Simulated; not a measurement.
# Phonon sideband

A model of a colour centre with displaced harmonic modes; the modes are chosen for illustration and stand for no material. The left panel shows four vibrations and how strongly an electronic transition excites each, the right one the spectrum that follows at 300 K. The transition without any vibration lies at 5.030 eV (dashed).

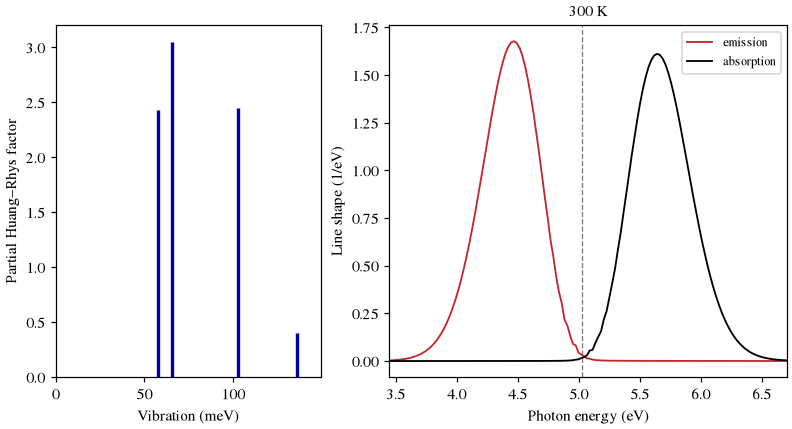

The Huang–Rhys factors add up to 8.33, the mean number of quanta that the transition leaves behind at low temperature. The mode at 103.0 meV carries the largest part of the relaxation energy, which is 0.65 eV in all. At absolute zero the zero-phonon line has a share exp(−8.33) = 0.00024 of the line shape, before the factor of the photon energy that emission and absorption add, so the spectrum is all sideband. Emission peaks at 4.469 eV and absorption at 5.642 eV, on either side of the zero-phonon line.

Values given without a source come from calculations.

Cost of the run (sum-sidebands (post-processing)): 0.19 s of wall time on 1 thread of Arm Neoverse N1, shared host.
